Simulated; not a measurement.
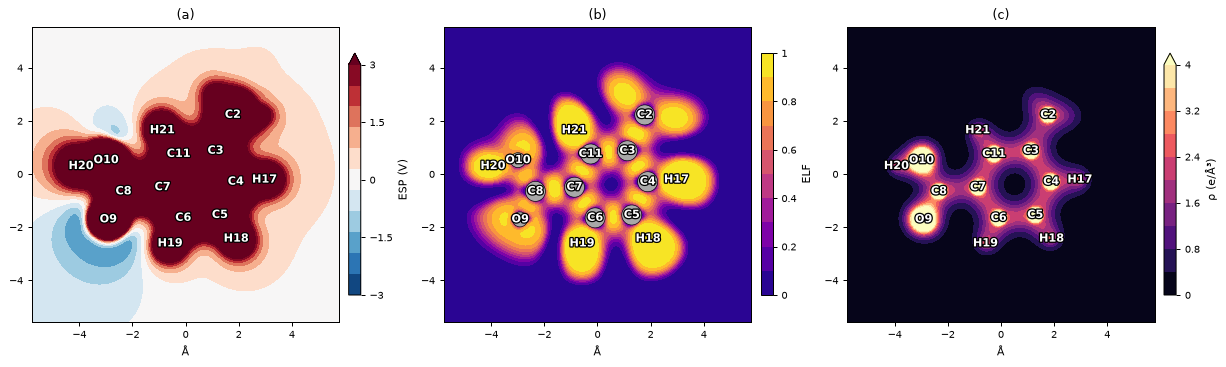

*C9H10O2. (a) electrostatic potential; (b) ELF; (c) electron density on the plane of atoms C6, C5 and H18. Grey discs cover the atomic cores in the ELF map.*

Geometry: PBE0-D4/def2-TZVP.

Level of theory: RKS PBE0-D4/def2-TZVPP.

```xyz
21

C    -1.2045    0.3148   -2.6872
C    -1.4893    0.9459   -1.3281
C    -0.8124    0.2108   -0.2082
C    -1.4449   -0.8467    0.4391
C    -0.8074   -1.5586    1.4452
C     0.4799   -1.2233    1.8216
C     1.1259   -0.1683    1.1857
C     2.5014    0.1628    1.6184
O     3.1088   -0.4157    2.4821
O     3.0354    1.1972    0.9427
C     0.4802    0.5413    0.1788
H    -1.7047    0.8641   -3.4881
H    -0.1323    0.3092   -2.8967
H    -1.5517   -0.7208   -2.7169
H    -1.1559    1.9877   -1.3320
H    -2.5689    0.9628   -1.1516
H    -2.4572   -1.1137    0.1517
H    -1.3212   -2.3754    1.9385
H     1.0014   -1.7589    2.6050
H     3.9232    1.3210    1.3046
H     0.9943    1.3637   -0.3046
```

### Interpret the plot.

- Atoms in the plane: C, O and H.
- C–O (1.20 Å): ρ is about 3.4 e/Å³ halfway; the ELF peaks at about 0.85 between the atoms (a multiple bond).
- C–C (1.38 Å): the density is about 2.2 e/Å³ at the midpoint; the ELF peaks at about 0.95 between the atoms; localised, covalent bonding.
- O–H (0.97 Å): ρ is about 3.8 e/Å³ halfway; the ELF climbs to about 1 towards the hydrogen, as it does in any bond to H; a covalent bond by its length.
- C–O (1.35 Å): ρ is about 2.5 e/Å³ halfway, with its minimum of 2.1 e/Å³ about 0.5 Å from C; the ELF peaks at about 0.85 between the atoms, as expected for a polar covalent bond.
- C–C (1.48 Å): ρ at the midpoint is about 1.9 e/Å³; the ELF peaks at about 0.95 between the atoms (a covalent bond).
- The ELF also peaks beside O9 and O10, away from the bonds: lone-pair regions.
- Outside the dense part of the molecule the potential is most negative (−1.9 V) near O9.

Time and hardware: the PBE0-D4/def2-TZVPP single point behind this (21 atoms in its input) took 10 s of wall time on one NVIDIA H100 GPU, with 4 threads of AMD EPYC 7R13. Launch command: `dft run in.yaml --threads 4 --pin off --events-out ev --progress --plain --max-ram 66560MiB --backend cuda --devices 0, --max-vram 37GiB`. The host and GPU were shared, so the time is rough. The program was a development build.
